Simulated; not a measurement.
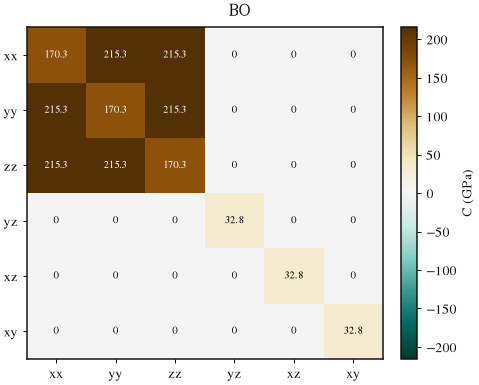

Figure. Stiffness matrix in Voigt order for BO, space group Fm-3m (No. 225) (cell built by us, not taken from a database).

Its least eigenvalue is negative (−45 GPa), so the crystal is mechanically unstable: C11 is less than C12.

Method: elastic stress-strain coefficients at zero temperature from small strains of the given cell, Voigt order xx yy zz yz xz xy, Cartesian axes of the cell vectors; plane waves with PAW datasets, Γ-centred k mesh. Level: PBEsol, no spin polarisation.

```csv
setting,value
wave cutoff,420 eV
k mesh,18×18×18
occupations,Fermi–Dirac
smearing width,0.15 eV
ions,clamped
strain amplitude,0.005
```

The given structure:
```
CELL_PARAMETERS angstrom
0.00000 1.92388 1.92388
1.92388 0.00000 1.92388
1.92388 1.92388 0.00000
ATOMIC_POSITIONS crystal
B 0.00000 0.00000 0.00000
O 0.50000 0.50000 0.50000
```

Caveats: metal sensitive to the k mesh; no spin polarisation, a magnetic state may lie lower.

Cost: the PBEsol elastic-constant run behind this (2 atoms in its input) took 35 s (wall time) on one thread (processor not recorded). The program was a development build.
